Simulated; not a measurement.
# interstitial Li in Si: molecular dynamics

Aim: see whether the interstitial stays in its void or moves on. The start is relaxed first. Runs: 200 steps of 1 fs under a Langevin thermostat at 600 K; 100 steps of 1.5 fs under a Langevin thermostat at 840 K. The host cell (diamond) has 16 atoms; the extra atom is the last.

Method: DFT PBEsol, plane waves, PAW, scalar-relativistic, collinear spin.

## Step 1: The structure to begin with

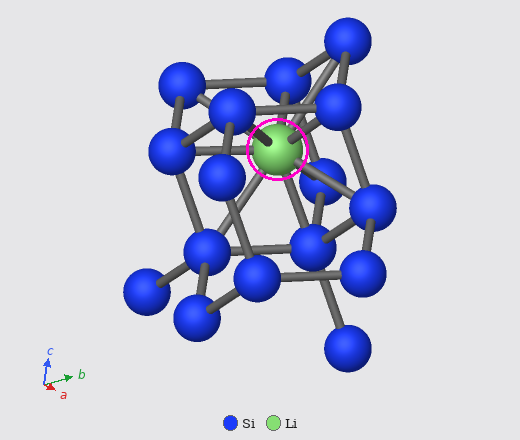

The starting structure, seen slightly off an axis (silicon blue, lithium green). Each atom of the cell is drawn once, at one copy chosen for all pictures, so bonds across the cell's faces may be missing. Ringed: Li17.

Structure file:

```xyz
17
Lattice="0.0000 5.4300 5.4300 5.4300 0.0000 5.4300 5.4300 5.4300 0.0000" Properties=species:S:1:pos:R:3 pbc="T T T"
Si    0.0000    0.0000    0.0000
Si    1.3575    1.3575    1.3575
Si    2.7150    2.7150    0.0000
Si    4.0725    4.0725    1.3575
Si    2.7150    0.0000    2.7150
Si    4.0725    1.3575    4.0725
Si    5.4300    2.7150    2.7150
Si    6.7875    4.0725    4.0725
Si    0.0000    2.7150    2.7150
Si    1.3575    4.0725    4.0725
Si    2.7150    5.4300    2.7150
Si    4.0725    6.7875    4.0725
Si    2.7150    2.7150    5.4300
Si    4.0725    4.0725    6.7875
Si    5.4300    5.4300    5.4300
Si    6.7875    6.7875    6.7875
Li    6.7324    6.7752    9.5292
```

## Step 2: Preparing the start

input.yaml reads:

```yaml
accuracy: low
crystal:
  lattice:
    - [0.0, 5.43, 5.43]
    - [5.43, 0.0, 5.43]
    - [5.43, 5.43, 0.0]
  atoms:
    - { symbol: Si, position: [0.0, 0.0, 0.0] }
    - { symbol: Si, position: [0.125, 0.125, 0.125] }
    - { symbol: Si, position: [0.0, 0.0, 0.5] }
    - { symbol: Si, position: [0.125, 0.125, 0.625] }
    - { symbol: Si, position: [0.0, 0.5, 0.0] }
    - { symbol: Si, position: [0.125, 0.625, 0.125] }
    - { symbol: Si, position: [0.0, 0.5, 0.5] }
    - { symbol: Si, position: [0.125, 0.625, 0.625] }
    - { symbol: Si, position: [0.5, 0.0, 0.0] }
    - { symbol: Si, position: [0.625, 0.125, 0.125] }
    - { symbol: Si, position: [0.5, 0.0, 0.5] }
    - { symbol: Si, position: [0.625, 0.125, 0.625] }
    - { symbol: Si, position: [0.5, 0.5, 0.0] }
    - { symbol: Si, position: [0.625, 0.625, 0.125] }
    - { symbol: Si, position: [0.5, 0.5, 0.5] }
    - { symbol: Si, position: [0.625, 0.625, 0.625] }
    - { symbol: Li, position: [0.8813985, 0.8735172, 0.3663352], spin: 1.0 }
magnetization:
  spin_polarized: true
basis:
  ecutwfc: 420.0
kpoints:
  mp_grid: { grid: [2, 2, 2] }
hamiltonian:
  xc: pbesol
  pseudopotentials: { kind: paw, paw: { folder: soft_1 } }
scf:
  occupations: { method: fermi_dirac, width: 0.05 }
  lower_state_search: "off"
relax:
  f_tol: 0.08
  max_steps: 25
  adjacent_minimum: "off"
```

On the command line:

```console
> dft run input.yaml --threads 1 --pin off --max-ram 3072MiB --backend cpu --events-out ev --progress --plain --runs-dir out
```

Standard output (excerpt; [...] marks lines left out):

```text
Warning: <dir> the record states the generating functional pbe (its physics header spells it `PBE`), which answers neither for hamiltonian.xc's functional nor for the pbesol family's — results may be inconsistent (PPs are generated against a specific XC)
[...]
Warning: RAYON_NUM_THREADS=1 ignored (pool sized by the plan → 1); use --threads N
[...]
Pseudopotentials: kind: paw
Pseudopotential: Si, paw, valence charge 4, recommended cutoff 420 eV (normal), <dir>
Pseudopotential: Li, paw, valence charge 3, recommended cutoff 420 eV (normal), <dir>
Functional definition: PBEsol
[...]
Crystal: 17 atoms, lattice volume = 320.206 Å³
Basis set: ecut = 420 eV, 6231 PW (Γ), exchange–correlation on 108×108×108 points (8 copies of the dense FFT grid, shifted against one another)
Bands: 51, of which v1, the nominal top of the filled ones, is band 34 counted from 1 (33 counted from 0)
Symmetry: 1 space group operations
Space group: P1 (ITA 1), of the structure as read, at distance tolerance 6.8e-5 Å
[...]
spin=Collinear: Resta preconditioning applied to the charge; magnetization (m = ρ↑ − ρ↓) channel mixes plain (no charge-response kernel on spin).
[...]
spin-set hold released at iteration 7 (site moments contracting): the magnetisation degrees of freedom join the quasi-Newton model from the next iteration; the mixer history was flushed
[...]
WARN: the starting moments were not kept: the SCF closed with an absolute magnetisation of 1.5e-3 μB, where they sum to 1 μB in size (1 site). That is at most 0.1 of that sum. Measured as dr2_m measures the in/out step, that magnetisation stands 3.0e-8 eV from none, at or under the [...]
relax step   1: F+E_penalty+E_count = -10145.13875974 eV  Δ(F+E_penalty+E_count) = +0.000e0 eV  max|allowed force component| = 6.893e-1 eV/Å  Δτ_max = 0.0000 Å  (11 SCF iters, dr2 threshold 1.00e-4 eV, accepted)
[...]
Starting moments: Σ|m| = 1 μB on 1 of 17 sites; this step starts from the density that it was given
[...]
SCF iter   1: F=—  HF=-10145.261620 eV  |F-HF|=—  |Δ(HF+E_count)|=         —  Δρ=1.74e-3 (↑1.66e-3 ↓1.74e-3)  dr2=4.65e-2  dr2_m=4.75e-3  M=0.001 μB ∫|m|=0.007 μB  β_m=0.30  ethr=6.17e-5  ⟨swp⟩=2.4  Hψ=2638  notcnv=0  defer=112
```

## Step 3: The log goes on: start relaxed

The log, continued:

```text
preconditioner: auto → Resta (q_TF=auto, 2.102 Å⁻¹)  ε∞=5.4  [insulator: Δε(μ)=0.181 eV  Ē_g=7.996 eV  σ=0.050 eV  W_gap=0.61  n_scr=58 (ndim 8)  ℏωp=16.7 eV  f_vac=0.000  D(μ)=4.11/eV (n_scr^D=14)  ε∞_Penn≈5.4]
spin=Collinear: Resta preconditioning applied to the charge; magnetization (m = ρ↑ − ρ↓) channel mixes plain (no charge-response kernel on spin).
SCF iter   2: F=—  HF=-10145.262487 eV  |F-HF|=—  |Δ(HF+E_count)|=   8.66e-4  Δρ=1.23e-3 (↑1.18e-3 ↓1.23e-3)  dr2=1.65e-2  dr2_m=2.69e-3  M=0.001 μB ∫|m|=0.005 μB  β_m=0.55  ethr=6.17e-5  ⟨swp⟩=1.0  Hψ=704  notcnv=0  defer=112
SCF iter   3: F=—  HF=-10145.266208 eV  |F-HF|=—  |Δ(HF+E_count)|=   3.72e-3  Δρ=2.54e-4 (↑2.44e-4 ↓2.54e-4)  dr2=2.62e-4  dr2_m=1.33e-4  M=0.000 μB ∫|m|=0.001 μB  β_m=0.73  ethr=2.46e-5  ⟨swp⟩=2.1  Hψ=1224  notcnv=0  defer=112
SCF iter   4: F=—  HF=-10145.266433 eV  |F-HF|=—  |Δ(HF+E_count)|=   2.25e-4  Δρ=3.26e-5 (↑3.26e-5 ↓3.21e-5)  dr2=1.65e-5  dr2_m=1.04e-6  M=0.000 μB ∫|m|=0.000 μB  β_m=0.78  ethr=3.90e-7  ⟨swp⟩=2.1  Hψ=1260  notcnv=0  defer=112
iter 5 did not close the SCF: its close was put off for a magnetic moment that had not settled (scf_convergence_deferred on its scf_iter line)
SCF iter   5: F=-10145.266435 eV  HF=-10145.266434 eV  |F-HF|=7.83e-7  |Δ(HF+E_count)|=   1.36e-6  Δρ=9.61e-6 (↑9.25e-6 ↓9.61e-6)  dr2=1.38e-6  dr2_m=5.73e-8  M=0.000 μB ∫|m|=0.000 μB  β_m=0.89  ethr=2.46e-8  ⟨swp⟩=3.5  Hψ=1987  notcnv=0
SCF iter   6: F=-10145.266435 eV  HF=-10145.266435 eV  |F-HF|=1.78e-8  |Δ(HF+E_count)|=   9.62e-7  Δρ=2.00e-6 (↑1.99e-6 ↓2.00e-6)  dr2=7.60e-8  dr2_m=2.66e-9  M=0.000 μB ∫|m|=0.000 μB  ethr=2.06e-9  ⟨swp⟩=1.0  Hψ=2148  notcnv=0
the starting moments were not kept: the SCF closed with an absolute magnetisation of 2.1e-5 μB, where they sum to 1 μB in size (1 site). That is at most 0.1 of that sum. Measured as dr2_m measures the in/out step, that magnetisation stands 1.8e-11 eV from none, at or under the dr2_threshold of 3.0e-5 eV: it is no larger than a step whose dr2_m would equal this threshold.
SCF 2 converged in 6 iterations: F = -10145.266435 eV  dr2 = 7.60e-8
relax step   2: F+E_penalty+E_count = -10145.26643542 eV  Δ(F+E_penalty+E_count) = -1.277e-1 eV  max|allowed force component| = 1.702e-1 eV/Å  Δτ_max = 0.0471 Å  (6 SCF iters, dr2 threshold 2.97e-5 eV, accepted)
SCF iter   1: F=—  HF=-10145.253047 eV  |F-HF|=—  |Δ(HF+E_count)|=         —  Δρ=1.69e-3 (↑1.57e-3 ↓1.69e-3)  dr2=6.79e-3  dr2_m=7.24e-3  M=-0.000 μB ∫|m|=0.008 μB  β_m=0.30  ethr=1.17e-4  ⟨swp⟩=4.0  Hψ=2045  notcnv=0  defer=112
preconditioner: auto → Resta (q_TF=auto, 2.102 Å⁻¹)  ε∞=5.4  [insulator: Δε(μ)=0.206 eV  Ē_g=7.990 eV  σ=0.050 eV  W_gap=0.65  n_scr=58 (ndim 8)  ℏωp=16.7 eV  f_vac=0.000  D(μ)=4.07/eV (n_scr^D=14)  ε∞_Penn≈5.4]
spin=Collinear: Resta preconditioning applied to the charge; magnetization (m = ρ↑ − ρ↓) channel mixes plain (no charge-response kernel on spin).
SCF iter   2: F=—  HF=-10145.264254 eV  |F-HF|=—  |Δ(HF+E_count)|=   1.12e-2  Δρ=1.25e-3 (↑1.17e-3 ↓1.25e-3)  dr2=2.51e-3  dr2_m=4.04e-3  M=0.000 μB ∫|m|=0.006 μB  β_m=0.65  ethr=1.01e-5  ⟨swp⟩=2.0  Hψ=960  notcnv=0  defer=112
SCF iter   3: F=—  HF=-10145.275761 eV  |F-HF|=—  |Δ(HF+E_count)|=   1.15e-2  Δρ=1.32e-4 (↑1.30e-4 ↓1.32e-4)  dr2=2.41e-5  dr2_m=4.75e-5  M=0.000 μB ∫|m|=0.001 μB  β_m=0.78  ethr=3.75e-6  ⟨swp⟩=2.0  Hψ=1234  notcnv=0  defer=112
SCF iter   4: F=—  HF=-10145.275776 eV  |F-HF|=—  |Δ(HF+E_count)|=   1.52e-5  Δρ=7.25e-6 (↑7.25e-6 ↓6.84e-6)  dr2=7.36e-7  dr2_m=4.93e-8  M=0.000 μB ∫|m|=0.000 μB  β_m=0.82  ethr=3.60e-8  ⟨swp⟩=2.0  Hψ=1256  notcnv=0  defer=112
iter 5 did not close the SCF: its close was put off for a magnetic moment that had not settled (scf_convergence_deferred on its scf_iter line)
SCF iter   5: F=-10145.275776 eV  HF=-10145.275776 eV  |F-HF|=5.50e-8  |Δ(HF+E_count)|=   3.35e-7  Δρ=2.71e-6 (↑2.47e-6 ↓2.71e-6)  dr2=7.36e-8  dr2_m=8.22e-9  M=0.000 μB ∫|m|=0.000 μB  β_m=0.91  ethr=1.49e-10  ⟨swp⟩=4.1  Hψ=2437  notcnv=0
SCF iter   6: F=-10145.275776 eV  HF=-10145.275776 eV  |F-HF|=1.39e-9  |Δ(HF+E_count)|=   6.48e-8  Δρ=5.89e-7 (↑5.83e-7 ↓5.89e-7)  dr2=7.96e-9  dr2_m=5.29e-12  M=0.000 μB ∫|m|=0.000 μB  ethr=1.10e-10  ⟨swp⟩=2.1  Hψ=2160  notcnv=0
the starting moments were not kept: the SCF closed with an absolute magnetisation of 6.7e-6 μB, where they sum to 1 μB in size (1 site). That is at most 0.1 of that sum. Measured as dr2_m measures the in/out step, that magnetisation stands 7.9e-13 eV from none, at or under the dr2_threshold of 1.0e-7 eV: it is no larger than a step whose dr2_m would equal this threshold.
SCF 3 converged in 6 iterations: F = -10145.275776 eV  dr2 = 7.96e-9
relax step   3: F+E_penalty+E_count = -10145.27577619 eV  Δ(F+E_penalty+E_count) = -9.341e-3 eV  max|allowed force component| = 3.687e-2 eV/Å  Δτ_max = 0.0227 Å  (6 SCF iters, accepted)
SCF converged after 6 iterations
Magnetization: 0.0000 μB (33.5000 up, 33.5000 down)
Absolute magnetization: 0.0000 μB (∫|ρ↑−ρ↓|, with the PAW one-centre terms)
Spin contamination: 0.0000 ħ² per cell (⟨S²⟩ above its minimum at these occupations)
Per-site moments (μB) at R_I (Å): [(1.8950754975874325e-7, 0.9476226301911882), (-9.613131839710157e-8, 0.9684786071718016), (-5.846013201079666e-8, 0.9481298628036668), (-4.888286173918553e-8, 0.9476226301911882), (4.082731142552251e-8, 0.9609997655817412), (-1.6971756086624125e-7, 0.9684079840434767), (3.6075195650696675e-8, 0.9479261012955935), (2.4779394499623217e-8, 0.9685554315818425), (-1.4094914118807078e-8, 0.9609909329617063), (-7.018272964025779e-8, 0.9685197250748128), (-1.0340396480846193e-7, 0.9482267628479687), (1.5774887292392406e-7, 0.9686852566724585), (2.2806354830852e-8, 0.9609978081200514), (2.40123094248482e-8, 0.9609828595093705), (-8.380516247911574e-8, 0.9609828595093705), (7.287896744958015e-8, 0.9685994901569722), (5.962820569559187e-8, 0.9874661007399664)]
Free energy (F): -10145.275776 eV
Harris-Foulkes:  -10145.275776 eV  (|F-HF|=1.39e-9)
Internal energy: -10145.243323 eV  (E = F + TS)
E sigma→0 (E₀):  -10145.259550 eV
Entropy (-TS):   -0.032453 eV (-1.909 meV/atom)
Fermi energy:    6.951570 eV
--- Per-component energies (eV) ---
  E_band       = 8.977335
  E_kinetic    = 674.453205
  E_local      = -512.863313  (includes V_loc(G=0)·N_el)
  E_nonlocal   = 347.159597
  E_hartree    = 161.466156
  E_xc         = -905.508777
  E_vxc        = -779.217036  (∫ρ·V_xc dr)
  E_paw        = -7987.995521  (= ΣΔE_a)
  E_vpaw       = -43.488318  (= ΣTr[D̂ρ^β])
  E_aug_tail   = 0.000855  (compensation charges beyond the density's cutoff)
  E_ewald      = -1922.460496
  E_core_change = 0.504971  (= ΣΔE_core)
  E_smearing   = -0.032453  (= −TS)
  E_closure    = 0.000000  (closes the sum)
  Σ components = -10145.275776   (vs F -10145.275776, Δ=0.00e0)
--- Forces (eV/Å), atoms counted from 1 ---
  atom   1  Si     0.00584856     0.01621825    -0.01280658
  atom   2  Si    -0.00319375    -0.00246016    -0.01196209
  atom   3  Si    -0.02146807    -0.01225785    -0.00324346
  atom   4  Si    -0.00227379    -0.00087927     0.00124323
  atom   5  Si    -0.01548427     0.01391095     0.01445540
  atom   6  Si     0.01533937    -0.00175031     0.00213077
  atom   7  Si     0.00147778    -0.01743973     0.02062473
  atom   8  Si    -0.00121136    -0.00725890    -0.00055386
  atom   9  Si     0.01281044    -0.01468726     0.01544222
  atom  10  Si    -0.00324609     0.01019592     0.00289174
  atom  11  Si    -0.01842625     0.00359884     0.01239735
  atom  12  Si    -0.00195643     0.00027290     0.00020570
  atom  13  Si    -0.01595505    -0.01416909    -0.01356234
  atom  14  Si    -0.00037547    -0.00021980     0.00020968
  atom  15  Si     0.01252373     0.01459865    -0.01378932
  atom  16  Si    -0.00126267     0.00098185     0.00546490
  atom  17  Li     0.03686713     0.01134823    -0.01915428
  max |Σ_I F_I| component: 1.38e-5 eV/Å
--- Relaxed structure (3 steps of the walk, 3 accepted, 0 SCFs on fresh bases) ---
  F+E_penalty+E_count = -10145.27577619 eV   max|allowed force component| = 3.687e-2 eV/Å
  atoms:
    - { symbol: Si, position: [0.0033149425605865125, 0.003216050811392936, -0.009807534499272252] }
    - { symbol: Si, position: [0.1268519567229458, 0.12677418366859872, 0.12281785964942982] }
    - { symbol: Si, position: [0.0027519249568646906, 0.0026149854664813984, 0.5025316377592981] }
    - { symbol: Si, position: [0.12592290918778037, 0.12475457796742462, 0.6238041998331998] }
    - { symbol: Si, position: [-0.0034741748322945076, 0.501181859399472, 0.0010120068858515963] }
    - { symbol: Si, position: [0.12692338548911836, 0.6232876399511289, 0.12288676307071339] }
    - { symbol: Si, position: [0.002993723073912352, 0.4912586371743216, 0.502800204201732] }
    - { symbol: Si, position: [0.12675382137109686, 0.6231693146802482, 0.6265673051394597] }
    - { symbol: Si, position: [0.5012606251393988, -0.003431112179419299, 0.0009532111846674296] }
    - { symbol: Si, position: [0.6236972612727569, 0.12673593302164138, 0.12277472848394094] }
    - { symbol: Si, position: [0.49254414909167105, 0.0024848016002492757, 0.5023963672250826] }
    - { symbol: Si, position: [0.6235858421414862, 0.12656061462744023, 0.626455195944058] }
    - { symbol: Si, position: [0.5013029024862246, 0.5011615766602322, 0.0009931694649140121] }
    - { symbol: Si, position: [0.6249648734734692, 0.6250113821721652, 0.12504156752264428] }
    - { symbol: Si, position: [0.5011961698985407, 0.5010551644492994, 0.4965960192479931] }
    - { symbol: Si, position: [0.62365258541286, 0.6231255078579873, 0.6265292779014634] }
    - { symbol: Li, position: [0.8771556025535824, 0.8745560826713369, 0.3719832209848246] }
```

It took 36 s on 1 thread of Arm Neoverse V2, shared host; peak memory 0.65 GiB.

Relaxation path:

```
step  energy from step 1 (eV/cell)  largest force component (eV/Å)
   1                        0.0000                          0.6893
   2                       -0.1277                          0.1702
   3                       -0.1370                          0.0369
```

Step 1 is the start.

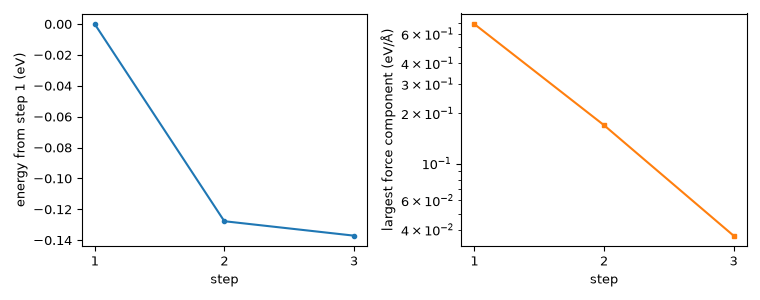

Energy and largest force along the relaxation.

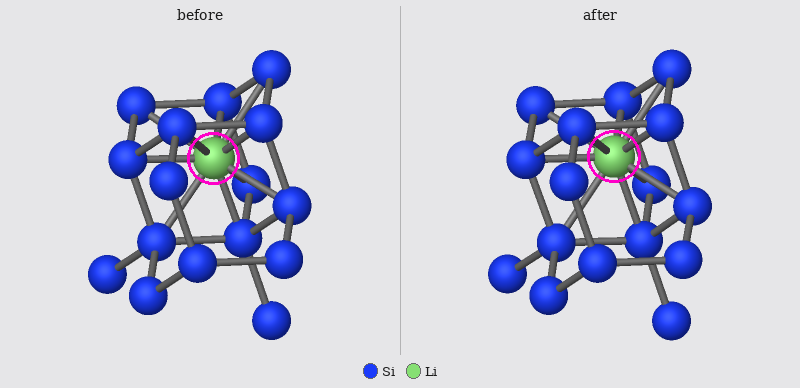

Before and after, at one scale. Each atom of the cell is drawn once, at one copy chosen for all pictures, so bonds across the cell's faces may be missing.

The atom that moved most is Si1, by 0.06 Å.

## Step 4: Run 1

200 steps of 1 fs under a Langevin thermostat at 600 K, from the relaxed start.

input.yaml reads:

```yaml
accuracy: low
crystal:
  lattice:
    - [0.0, 5.43, 5.43]
    - [5.43, 0.0, 5.43]
    - [5.43, 5.43, 0.0]
  atoms:
    - { symbol: Si, position: [0.00331494, 0.00321605, -0.00980753] }
    - { symbol: Si, position: [0.12685196, 0.12677418, 0.12281786] }
    - { symbol: Si, position: [0.00275192, 0.00261499, 0.50253164] }
    - { symbol: Si, position: [0.12592291, 0.12475458, 0.6238042] }
    - { symbol: Si, position: [-0.00347417, 0.50118186, 0.00101201] }
    - { symbol: Si, position: [0.12692339, 0.62328764, 0.12288676] }
    - { symbol: Si, position: [0.00299372, 0.49125864, 0.5028002] }
    - { symbol: Si, position: [0.12675382, 0.62316931, 0.62656731] }
    - { symbol: Si, position: [0.50126063, -0.00343111, 0.00095321] }
    - { symbol: Si, position: [0.62369726, 0.12673593, 0.12277473] }
    - { symbol: Si, position: [0.49254415, 0.0024848, 0.50239637] }
    - { symbol: Si, position: [0.62358584, 0.12656061, 0.6264552] }
    - { symbol: Si, position: [0.5013029, 0.50116158, 0.00099317] }
    - { symbol: Si, position: [0.62496487, 0.62501138, 0.12504157] }
    - { symbol: Si, position: [0.50119617, 0.50105516, 0.49659602] }
    - { symbol: Si, position: [0.62365259, 0.62312551, 0.62652928] }
    - { symbol: Li, position: [0.8771556, 0.87455608, 0.37198322] }
magnetization:
  spin_polarized: true
basis:
  ecutwfc: 420.0
kpoints:
  mp_grid: { grid: [2, 2, 2] }
hamiltonian:
  xc: pbesol
  pseudopotentials: { kind: paw, paw: { folder: soft_1 } }
scf:
  occupations: { method: fermi_dirac, width: 0.05 }
  lower_state_search: "off"
md:
  timestep: 1
  n_steps: 200
  ensemble: nvt_langevin
  temperature: 600.0
  initial_velocities: maxwell_boltzmann
  seed: 867499
  friction: 0.01
```

On the command line:

```console
> dft run input.yaml --threads 1 --pin off --max-ram 3072MiB --backend cpu --events-out ev --progress --plain --runs-dir out
```

Standard output (excerpt; [...] marks lines left out):

```text
Warning: md: disabling space-group detection — thermal motion breaks the input geometry's symmetry, so no spatial operation reduces the k-mesh or symmetrises the density; time reversal is kept, so that k and −k are solved as one point where they differ and the mesh holds both, and exact [...]
Warning: <dir> the record states the generating functional pbe (its physics header spells it `PBE`), which answers neither for hamiltonian.xc's functional nor for the pbesol family's — results may be inconsistent (PPs are generated against a specific XC)
[...]
Warning: RAYON_NUM_THREADS=1 ignored (pool sized by the plan → 1); use --threads N
[...]
[... 1 set-up line as earlier in the session ...]
[...]
md step     0: t =     0.00 fs  T =   564.7 K  F+E_penalty+E_count = -10145.27577619 eV  E_kin = 1.240896 eV  (11 SCF iters)
[...]
md step     2: t =     2.00 fs  T =   568.9 K  F+E_penalty+E_count = -10145.25554699 eV  E_kin = 1.250133 eV  (5 SCF iters)
[...]
md step     4: t =     4.00 fs  T =   557.5 K  F+E_penalty+E_count = -10145.19340361 eV  E_kin = 1.225017 eV  (6 SCF iters)
[...]
md step     6: t =     6.00 fs  T =   508.4 K  F+E_penalty+E_count = -10145.09630564 eV  E_kin = 1.117266 eV  (6 SCF iters)
[...]
md step     8: t =     8.00 fs  T =   481.9 K  F+E_penalty+E_count = -10144.97040301 eV  E_kin = 1.058837 eV  (6 SCF iters)
md step     9: t =     9.00 fs  T =   457.8 K  F+E_penalty+E_count = -10144.90022450 eV  E_kin = 1.005994 eV  (6 SCF iters)
```

## Step 5: The log goes on: dynamics from the start

Output, continued (excerpt; [...] marks lines left out):

```text
md step    10: t =    10.00 fs  T =   382.3 K  F+E_penalty+E_count = -10144.82944687 eV  E_kin = 0.840056 eV  (5 SCF iters)
[...]
md step    30: t =    30.00 fs  T =   348.2 K  F+E_penalty+E_count = -10144.62660808 eV  E_kin = 0.765154 eV  (5 SCF iters)
[...]
md step    50: t =    50.00 fs  T =   354.4 K  F+E_penalty+E_count = -10144.43737383 eV  E_kin = 0.778864 eV  (6 SCF iters)
[...]
  atom   3  Si    -1.01527720    -0.85920443    -0.85374332
  atom   4  Si    -0.49978789     0.88067430    -0.05975415
  atom   5  Si    -1.01127997     0.24623474     1.43972391
  atom   6  Si    -0.25564730    -0.24128269    -1.03947990
  atom   7  Si     0.17041578     0.30600343     1.35591592
  atom   8  Si    -0.04204974    -0.12394151     0.88588725
[...]
--- MD trajectory: 200 steps, t = 0.0 → 200.0 fs ---
  final state: T = 353.3 K   F+E_penalty+E_count = -10143.66645485 eV   E_kin = 0.776289 eV
```

It took 16 min on 1 thread of Arm Neoverse V2, shared host; peak memory 0.62 GiB.

(Continued in part 2 of 3.)
